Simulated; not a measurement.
System: C₂H₄LiO₂ (doublet).

Input

```
crystal:
  periodic: [false, false, false]
  atoms:
    - {symbol: C, position_ang: [1.291399, -2.060773, 0.190356]}
    - {symbol: C, position_ang: [2.546767, -1.411778, -0.302991]}
    - {symbol: Li, position_ang: [0.142822, -2.578062, 2.053486]}
    - {symbol: O, position_ang: [0.374591, -1.361531, 0.762052]}
    - {symbol: O, position_ang: [1.607700, -3.230002, 1.086240]}
    - {symbol: H, position_ang: [3.199880, -2.115355, -0.832918]}
    - {symbol: H, position_ang: [3.115427, -0.973281, 0.538197]}
    - {symbol: H, position_ang: [2.278538, -0.601903, -0.989193]}
    - {symbol: H, position_ang: [1.962624, -3.957060, 0.562631]}
basis:
  gaussian:
    orbitals: def2-TZVPD
magnetization:
  spin_polarized: true
  initial_magnetization: 1
hamiltonian:
  xc: {name: PBE0}
output:
  forces: true
  orbitals: {seedname: orbitals}
```

Run with:

```sh
dft run input.yaml --threads 2 --pin off --max-ram 4350MiB --events-out events.jsonl --progress --plain --runs-dir runs
```

Geometry: PBE0-D3(BJ)/pcseg-1.

Level of theory: isolated molecule in a Gaussian basis; Kohn-Sham density functional theory, functional PBE0.

What will maps of the electron density, electron localisation function and spin density show?

Answer. C–O (1.29 Å): ρ at the midpoint is about 2.8 e/Å³; the ELF peaks at about 0.85 between the atoms: a short, strongly polar bond.
Li–O (1.79 Å): the density is about 0.58 e/Å³ at the midpoint; the ELF peaks at about 0.90 in the valence shell of O, 0.6 Å from its nucleus, and falls to about 0.15 next to Li: an ionic contact with no shared pair.
C–Li (2.25 Å): ρ at the midpoint is about 0.35 e/Å³; the ELF is about 0.15 at the midpoint.
O–H (0.96 Å): the density is about 3.8 e/Å³ at the midpoint; the ELF climbs to about 1 towards the hydrogen, as it does in any bond to H; an ordinary covalent bond to hydrogen.
The unpaired spin (1 electron) lies mostly on C1 (about 0.6) and O4 (about 0.2), in electrons by Hirshfeld's partition.

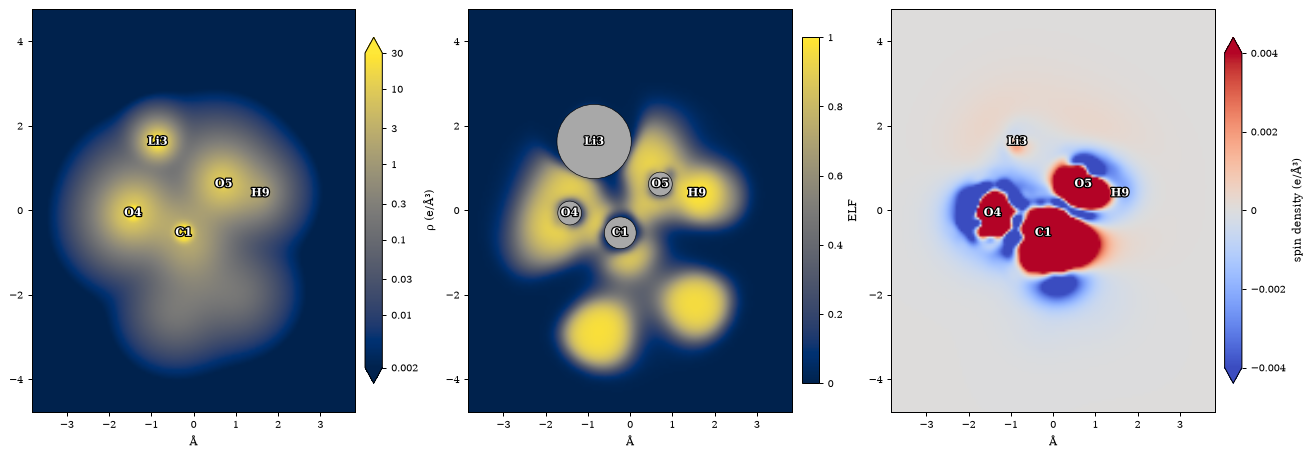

Computed electron density, electron localisation function and spin density on the plane of atoms Li3, C1 and O4, in this order. Grey discs cover the atomic cores in the ELF map. 

Time and hardware: the run behind this (9 atoms in its input) needed 8.7 s of wall time on 2 threads of Arm Neoverse V1. The host was shared, so the time is rough. The program was a development build.
